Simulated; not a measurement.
# How bonds meet in 79SiO₂–21Al₂O₃ (mol %) glass

A 79SiO₂–21Al₂O₃ (mol %) glass at 2.50 g/cm³. 96 atoms were melted at 5000 K with the pair potential of Pedone and co-workers (2006) and cooled to 300 K at 50 K/ps. After that cell and atoms were relaxed with PBE, which took the density from 2.41 to 2.50 g/cm³.

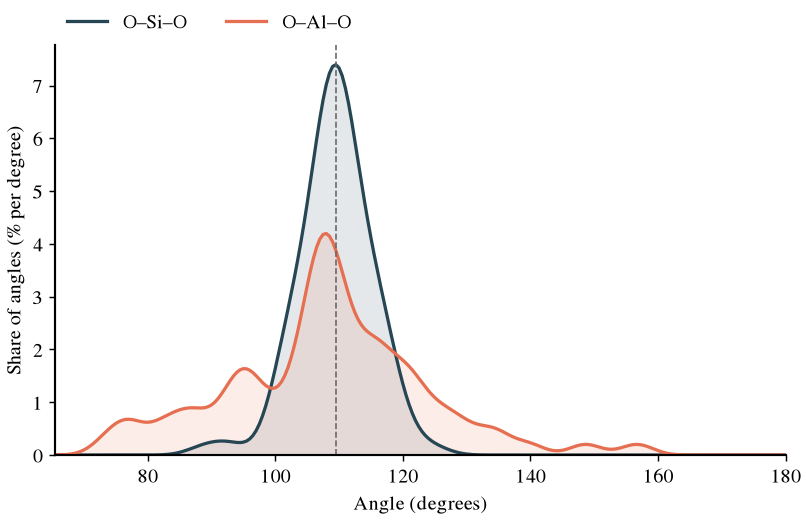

The O–Si–O angles average 109.4° with a standard deviation of 5.6°; every Si atom has four neighbours, and a regular tetrahedron has 109.5° (dashed). The O–Al–O angles average 108.1° with a standard deviation of 15.7°; 10 of the 12 Al atoms have four neighbours and 2 five, counted to 2.6 Å. The curves are smoothed by 2.5°.

Unless a measurement is named, the values are calculated.

Cost of the run (cell relaxation, PBE, Al6Si11O31, 96 atoms, k-mesh 1×1×1, cutoff 420 eV): 59 s of wall time on 4 threads of AMD EPYC 9B45 (Zen 5), shared host.
